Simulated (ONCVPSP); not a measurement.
# Cobalt: generating and testing an ONCV potential

Do these settings give a usable potential? It is generated, then checked for transferability, scattering, ghosts and hardness.

The numbers are computed with ONCVPSP 4.0.1 (BLYP, scalar-relativistic, spin-unpolarised reference atom).

## (1) Starting point

Typed settings, in words:

```json
{
 "element": "cobalt (Co, Z = 27)",
 "type": "optimised norm-conserving Vanderbilt (ONCV)",
 "frozen core": "[Ne]",
 "valence charge": "17",
 "reference configuration": "3s2 3p6 3d7 4s2",
 "partial waves": "3s+4s: rc 1.40 bohr, ncon 3, nbas 7, qcut 6.9 1/bohr, 2 projectors; 3p: rc 1.20 bohr, ncon 4, nbas 8, qcut 14.5 1/bohr, 2 projectors, debl 3.2 Ha; 3d: rc 1.20 bohr, ncon 4, nbas 9, qcut 10.5 1/bohr, local",
 "local potential": "the d channel",
 "core correction": "Teter function, fcfact 2.25, rcfact 1.65"
}
```

## (2) Generating the potential

Input file Co.dat:

```
# ATOM AND REFERENCE CONFIGURATION
# atsym  z   nc   nv     iexc    psfile
  Co 27.00    3    4  -106131      upf
#
#   n    l    f
    1    0    2.00
    2    0    2.00
    2    1    6.00
    3    0    2.00
    3    1    6.00
    3    2    7.00
    4    0    2.00
#
# PSEUDOPOTENTIAL AND OPTIMIZATION
# lmax
    2
#
#   l,   rc,      ep,       ncon, nbas, qcut
    0    1.40    0.00    3    7    6.90
    1    1.20    0.00    4    8   14.50
    2    1.20    0.00    4    9   10.50
#
# LOCAL POTENTIAL
# lloc, lpopt,  rc(5),   dvloc0
    2    5    1.20    0.00
#
# VANDERBILT-KLEINMAN-BYLANDER PROJECTORs
# l, nproj, debl
    0    2    2.00
    1    2    3.20
    2    0    2.90
#
# MODEL CORE CHARGE
# icmod, fcfact, rcfact
    3    2.25    1.65
#
# LOG DERIVATIVE ANALYSIS
# epsh1, epsh2, depsh
   -5.00    5.00    0.04
#
# OUTPUT GRID
# rlmax, drl
    6.00    0.01
#
# TEST CONFIGURATIONS
# ncnf
    4
# nvcnf
#   n    l    f
    4
    3    0    2.00
    3    1    6.00
    3    2    7.00
    4    0    1.00
#
    4
    3    0    2.00
    3    1    6.00
    3    2    7.00
    4    0    0.00
#
    4
    3    0    2.00
    3    1    6.00
    3    2    6.00
    4    0    0.00
#
    4
    3    0    1.00
    3    1    6.00
    3    2    7.00
    4    0    2.00
#
```

Started as:

```
$ oncvpsp.x < Co.dat > Co.out
```

Output in Co.out (without the consistency checks and plot data):

```text
ONCVPSP  (Optimized Norm-Conservinng Vanderbilt PSeudopotential)
scalar-relativistic version 4.0.1

#   n    l    f        energy (Ha)
    1    0    2.00    -2.7912907E+02
    2    0    2.00    -3.3040901E+01
    2    1    6.00    -2.8306225E+01
    3    0    2.00    -3.7527258E+00
    3    1    6.00    -2.4046963E+00
    3    2    7.00    -2.9784856E-01
    4    0    2.00    -1.9898027E-01

Reference configufation results
  iterations    31
  all-electron total energy (Ha)   -1.39348311D+03

Begin loop to  construct optimized pseudo wave functions
and semi-local pseudopoentials for all angular momenta

Calculating optimized projector #   1

 for l=   0

    Fraction of norm inside rc  0.967049
    Optimizing pswf for qcut=   6.90 a_B^-1,  ecut=  23.83 Ha
    Residual kinetic energy error=  7.12D-06 Ha

    Energy error per electron        Cutoff
         Ha          eV             Ha
         0.01000     0.27211       10.74
         0.00100     0.02721       13.96
         0.00010     0.00272       16.57
         0.00001     0.00027       20.29

Calculating optimized projector #   2

 for l=   0

    Fraction of norm inside rc  0.052881
    Optimizing pswf for qcut=   6.90 a_B^-1,  ecut=  23.83 Ha
    Residual kinetic energy error=  2.64D-05 Ha

    Energy error per electron        Cutoff
         Ha          eV             Ha
         0.01000     0.27211        7.62
         0.00100     0.02721       10.66
         0.00010     0.00272       14.98
         0.00001     0.00027       41.22

   Wellstate for l =  1  n =  5
     eigenvalue =   0.7953
     asymptotic potential =   1.2953
     half-point radius =  4.8303

Calculating optimized projector #   1

 for l=   1

    Fraction of norm inside rc  0.878137
    Optimizing pswf for qcut=  14.51 a_B^-1,  ecut= 105.24 Ha
    Residual kinetic energy error=  9.78D-09 Ha

    Energy error per electron        Cutoff
         Ha          eV             Ha
         0.01000     0.27211       30.28
         0.00100     0.02721       39.27
         0.00010     0.00272       47.13
         0.00001     0.00027       54.02

Calculating optimized projector #   2

 for l=   1

    Fraction of norm inside rc  0.030227
    Optimizing pswf for qcut=  14.51 a_B^-1,  ecut= 105.24 Ha
    Residual kinetic energy error=  6.93D-10 Ha

    Energy error per electron        Cutoff
         Ha          eV             Ha
         0.01000     0.27211       21.04
         0.00100     0.02721       30.33
         0.00010     0.00272       38.36
         0.00001     0.00027       45.10

Calculating optimized projector #   1

 for l=   2

    Fraction of norm inside rc  0.685348
    Optimizing pswf for qcut=  10.52 a_B^-1,  ecut=  55.30 Ha
    Residual kinetic energy error=  5.57D-04 Ha

    Energy error per electron        Cutoff
         Ha          eV             Ha
         0.01000     0.27211       45.08
         0.00100     0.02721       53.21
         0.00010     0.00272      158.28
         0.00001     0.00027      224.75

Construct Vanderbilt / Kleinmman-Bylander projectors

B matrix Hermiticity error, ll=   0
   1   2    3.5357E-04

  Orthonormal projector coefficients -8.4806E+01  1.0634E+01

B matrix Hermiticity error, ll=   1
   1   2   -2.9092E-04

  Orthonormal projector coefficients  6.1092E+00 -4.3674E+00

Model core correction analysis
  based on d2Exc/dn_idn_j

d2excae - all-electron derivatives

   -4.249921D-02   -3.932265D-02   -2.829404D-02   -2.196807D-03
   -3.932281D-02   -3.754278D-02   -2.777490D-02   -2.619737D-03
   -2.829439D-02   -2.777513D-02   -2.503521D-02   -6.682538D-03
   -2.196746D-03   -2.619575D-03   -6.681501D-03   -2.664466D-02

d2excps - pseudofunction derivatives with no core correction

   -5.581551D-02   -4.096373D-02   -2.857409D-02   -3.322757D-03
   -4.096557D-02   -3.893089D-02   -3.044191D-02   -2.746913D-03
   -2.857474D-02   -3.044208D-02   -2.728923D-02   -6.544920D-03
   -3.323084D-03   -2.746759D-03   -6.543881D-03   -2.672284D-02

rms 2nd derivative error    3.594427E-03

rmatch, rhocmatch    0.3920   51.6694

Teter function model core charge with specified parameters

d2excps - pseudofunction derivatives with core correction

   -3.986464D-02   -3.588196D-02   -2.723653D-02   -2.251069D-03
   -3.588193D-02   -3.619187D-02   -2.938676D-02   -2.425763D-03
   -2.723658D-02   -2.938689D-02   -2.670675D-02   -6.469780D-03
   -2.251001D-03   -2.425593D-03   -6.468743D-03   -2.665015D-02

rms 2nd derivative error    1.636361E-03

Pseudoatom total energy -144.998643

Diagnostic tests using Vanderbilt-Kleinman-Bylander pseudopotentials
  1 or more projectors used as specified by nproj input data

   l    rcore       rmatch      e in        delta e   norm test  slope test

   0   1.4015675   1.4441222  -3.7527258   0.0000194   1.0001191   1.0001010
   0   1.4015675   1.4441222  -0.1989803   0.0000093   1.0000677   1.0000199

   1   1.2068812   1.2435247  -2.4046963  -0.0000109   1.0002488   1.0002622
   1   1.2068812   1.2435247   0.7953037   0.0000326   1.0002090   1.0002090

   2   1.2068812   1.2435247  -0.2978486  -0.0000026   0.9999993   1.0000091

 Testing for bound ghosts
   n   l    E NL Schr. Eq   E Basis Diag.   E Cutoff

       0                      -74.963079     96.98  WARNING - GHOST(-)
   1   0       -3.752706       -3.752407     96.98
   2   0       -0.198971       -0.098790     96.98

   2   1       -2.404707       -2.404629    208.37

 Testing for highly-localized positive-energy ghosts
       l    <radius>/rc     E Basis Diag.   E Cutoff

Test configuration 0

   n   l     f        eae           eps        diff
   1   0  2.0000 -279.12907079
   2   0  2.0000  -33.04090147
   2   1  6.0000  -28.30622474
   3   0  2.0000   -3.75272584   -3.75270647    1.94D-05
   3   1  6.0000   -2.40469626   -2.40470715   -1.09D-05
   3   2  7.0000   -0.29784856   -0.29785113   -2.58D-06
   4   0  2.0000   -0.19898027   -0.19897095    9.31D-06

    Total energies and differences
      AE_ref= -1.39348311D+03  AE_tst= -1.39348311D+03  dif=  0.00D+00
      PS_ref= -1.44998643D+02  PS_tst= -1.44998643D+02  dif=  5.68D-14
      PSP excitation error= -5.68D-14

Test configuration 1

   n   l     f        eae           eps        diff
   1   0  2.0000 -279.45787132
   2   0  2.0000  -33.36269021
   2   1  6.0000  -28.62860632
   3   0  2.0000   -4.07915089   -4.07954300   -3.92D-04
   3   1  6.0000   -2.73150379   -2.73162836   -1.25D-04
   3   2  7.0000   -0.62167709   -0.62193045   -2.53D-04
   4   0  1.0000   -0.47251501   -0.47246069    5.43D-05

    Total energies and differences
      AE_ref= -1.39348311D+03  AE_tst= -1.39315077D+03  dif=  3.32D-01
      PS_ref= -1.44998643D+02  PS_tst= -1.44666295D+02  dif=  3.32D-01
      PSP excitation error= -6.90D-06

Test configuration 2

   n   l     f        eae           eps        diff
   1   0  2.0000 -279.84268827
   2   0  2.0000  -33.73697214
   2   1  6.0000  -29.00377661
   3   0  2.0000   -4.45836000   -4.45989799   -1.54D-03
   3   1  6.0000   -3.11083792   -3.11146470   -6.27D-04
   3   2  7.0000   -0.99546462   -0.99626492   -8.00D-04

    Total energies and differences
      AE_ref= -1.39348311D+03  AE_tst= -1.39252703D+03  dif=  9.56D-01
      PS_ref= -1.44998643D+02  PS_tst= -1.44042564D+02  dif=  9.56D-01
      PSP excitation error=  9.95D-06

Test configuration 3

   n   l     f        eae           eps        diff
   1   0  2.0000 -280.57329876
   2   0  2.0000  -34.48933248
   2   1  6.0000  -29.75411436
   3   0  2.0000   -5.16440267   -5.17454563   -1.01D-02
   3   1  6.0000   -3.80841100   -3.81467393   -6.26D-03
   3   2  6.0000   -1.65930766   -1.66154973   -2.24D-03

    Total energies and differences
      AE_ref= -1.39348311D+03  AE_tst= -1.39120868D+03  dif=  2.27D+00
      PS_ref= -1.44998643D+02  PS_tst= -1.42722390D+02  dif=  2.28D+00
      PSP excitation error= -1.82D-03

Test configuration 4

   n   l     f        eae           eps        diff
   1   0  2.0000 -279.91052579
   2   0  2.0000  -33.72823654
   2   1  6.0000  -29.00161406
   3   0  1.0000   -4.37245998   -4.41290504   -4.04D-02
   3   1  6.0000   -3.01651236   -3.03713886   -2.06D-02
   3   2  7.0000   -0.87087678   -0.87892413   -8.05D-03
   4   0  2.0000   -0.53730398   -0.53848597   -1.18D-03

    Total energies and differences
      AE_ref= -1.39348311D+03  AE_tst= -1.38943291D+03  dif=  4.05D+00
      PS_ref= -1.44998643D+02  PS_tst= -1.40928532D+02  dif=  4.07D+00
      PSP excitation error= -1.99D-02
```

Run time: 3.6 s. Hardware: 1 thread, shared host.

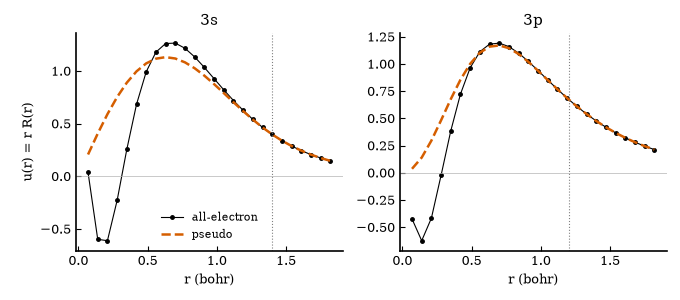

All-electron and pseudo partial waves (3s, 3p), with the matching radii dotted. The curves join 26 sampled radii, too few to resolve the innermost nodes.

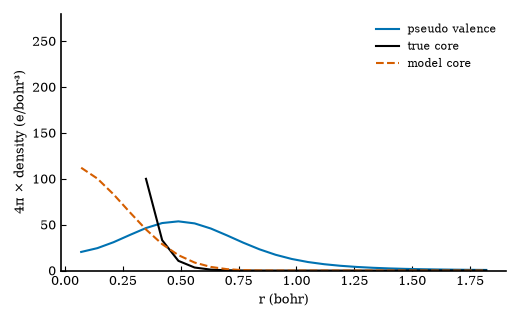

Valence density, true core and model core. The true core is left out near the nucleus, where the program caps it.

## (3) The configuration tests of the same run

Energies count from the reference configuration 3s2 3p6 3d7 4s2; the error is all-electron less pseudo.

```csv
valence configuration,charge,ΔE all-electron (eV),error AE − PS (meV)
3s2 3p6 3d7 4s1,+1,9.043,-0.2
3s2 3p6 3d7 4s0,+2,26.017,+0.3
3s2 3p6 3d6 4s0,+3,61.890,-50
3s1 3p6 3d7 4s2,+1,110.212,-542
```

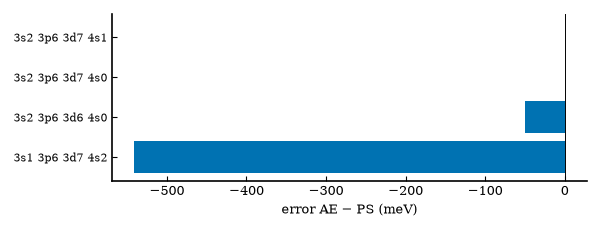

Error of the potential in each test configuration.

## (4) Does it scatter like the atom?

Taken from the files of the generation run. The phase is arctan(r·R′/R) of the radial function R, unwrapped, with energies in Ha. A pole is an energy at which the radial function vanishes at the test radius. The pseudo phase is shifted by a multiple of π to meet the all-electron one at the reference energy. Levels narrower than the energy grid can be missing from the poles. The last column is the largest difference on the grid between −0.5 and +0.5 Ha.

| channel | radius (bohr) | reference (Ha) | poles AE | poles PS | window around the reference with phases within 0.05 rad (Ha) | largest difference near zero (rad) |
| --- | --- | --- | --- | --- | --- | --- |
| s | 1.42 | -0.20 | -3.38 | -3.38 | the whole range | 0.001 |
| p | 1.22 | -2.40 | -1.29 | -1.30 | below 3.7 | 0.000 |
| d | 1.22 | -0.30 | 0.96 | 1.14 | -1.0 to 1.5 | 0.011 |

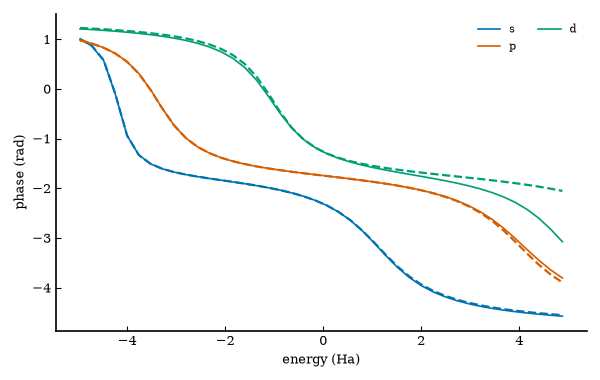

All-electron (solid) and pseudo (dashed) phases against energy.

## (5) Convergence and ghost test

From the same output: the cutoffs (Ha) at which the residual kinetic energy of the hardest occupied pseudo-wave falls to 1 and 0.1 mHa per electron are 53 Ha and 158 Ha.

The program's own ghost test: GHOST(-) flagged for s at -2039.8 eV; no localised positive-energy state flagged.

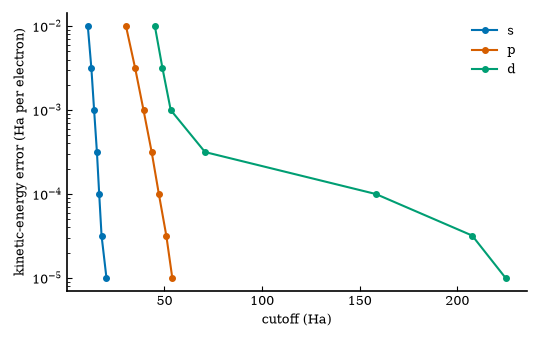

Convergence profile of the first projector's wave in each channel.

## (6) What came out

```
                                                quantity                          value
  cutoffs for 1 and 0.1 mHa per electron, occupied waves               53 Ha and 158 Ha
                                            bound ghosts               s at -2039.85 eV
                                          GHOST(+) flags             none at low energy
                            largest test error (AE − PS)  -542 meV, for 3s1 3p6 3d7 4s2
largest phase difference near zero energy, channels read                      0.011 rad
 rms error of d²Exc/dn², without and with the model core              3.59 and 1.64 mHa
```

**Reading.** It has a bound ghost (s), a state that the atom doesn't have, and that rules the file out. By total energies transferability is poor: the largest error is 542 meV on 110.2 eV, for 3s1 3p6 3d7 4s2. That test lies far up in energy; among those under 40 eV, nearer to bonding, the largest error is 0.3 meV. By its cutoff, 53 Ha for the looser tolerance, it is hard. The tighter tolerance needs 158 Ha, and converged work needs a cutoff nearer that. At the looser tolerance the 3d wave is the slowest; 3p needs 39 Ha. Near zero energy the phases of the channels with partial waves agree within 0.011 rad. All of this concerns the isolated atom, not yet a solid.
